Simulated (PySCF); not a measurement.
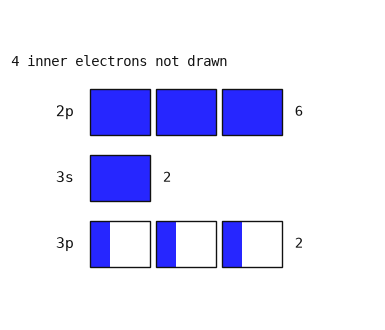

The outer shells of the nominal configuration: a box for each of the 2l + 1 orbitals, shaded by the share of the shell that is filled, with the electron count at the right.

## Atomic calculation, with input and output: Sc⁷⁺

Sc⁷⁺, configuration 1s2 2s2 2p6 3s2 3p2, multiplicity 3. Computed at this level: unrestricted LDA, even-tempered 19s12p5d5f, spin-free X2C-1e, Gaussian nucleus (PySCF).

**Summary**

- outcome: converged
- total energy: −745.356588 hartree
- ⟨S²⟩: 2.001
- ⟨L²⟩: 2.00
- SCF iterations: 5
- hardware: 1 CPU thread, shared host
- CPU time: 0.55 s (integrals apart)

**Remarks**

The driver held the occupations shell by shell, and empty p levels lie below the filled 3p.

**The input**
```python
from pyscf import gto, scf, dft, mp, cc
mol = gto.M(atom="Sc 0 0 0", charge=7, spin=2, symmetry="D2h",
            basis=gto.etbs([(0, 19, 0.25, 2.5), (1, 12, 0.33, 2.5), (2, 5, 2.3, 2.7), (3, 5, 3.5, 2.7)]),
            nucmod="G")
mf = dft.UKS(mol, xc="LDA,VWN").sfx2c1e()
mf.irrep_nelec = {'Ag': (3, 3), 'B1u': (2, 1), 'B2u': (2, 1), 'B3u': (1, 1)}
mf.kernel()
```

The script is an equivalent of what the driver set up; the driver started from orbitals of its own, so the log can be shorter than this script's would be, and it computed the properties (radii, ⟨L²⟩, response) afterwards. It held the occupations shell by shell, which the script's counts by irreducible representation don't always enforce.

**The program's output (extracts)**
```
damping factor = 0
level_shift factor = 0
DIIS = <class 'pyscf.scf.diis.CDIIS'>
diis_start_cycle = 1
diis_space = 10
diis_damp = 0
SCF conv_tol = 1e-09
SCF conv_tol_grad = None
number electrons alpha = 8  beta = 6
XC functionals = LDA,VWN
    P. A. M. Dirac.,  Math. Proc. Cambridge Philos. Soc. 26, 376 (1930)
    F. Bloch.,  Z. Phys. 57, 545 (1929)
    S. H. Vosko, L. Wilk, and M. Nusair.,  Can. J. Phys. 58, 1200 (1980)
cycle= 1 E= -745.356526834829  delta_E= -0.0176  |g|= 0.0494  |ddm|= 0.0774
cycle= 2 E= -745.356583997787  delta_E= -5.72e-05  |g|= 0.0115  |ddm|= 0.00593
cycle= 3 E= -745.356587852212  delta_E= -3.85e-06  |g|= 0.000686  |ddm|= 0.00144
cycle= 4 E= -745.356587874514  delta_E= -2.23e-08  |g|= 3.08e-05  |ddm|= 0.000165
cycle= 5 E= -745.356587874606  delta_E= -9.24e-11  |g|= 1.81e-06  |ddm|= 1.21e-05
converged SCF energy = -745.356587874606  <S^2> = 2.0006456  2S+1 = 3.0004304
```

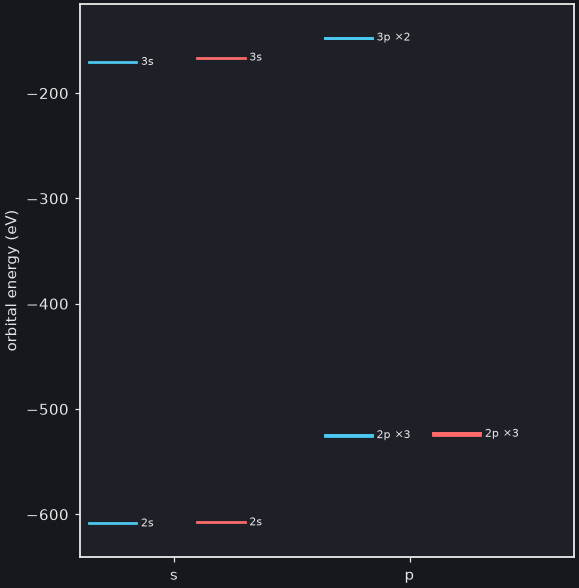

Orbital energies of the mean field, from the top down to −608.7 eV, by angular momentum, α spin at the left of each column and β at the right; ×n counts the orbitals under one label. Empty levels that the record names by l alone aren't drawn. The highest filled orbital is 3p α at −147.3 eV, the lowest empty one p α at −147.6 eV.
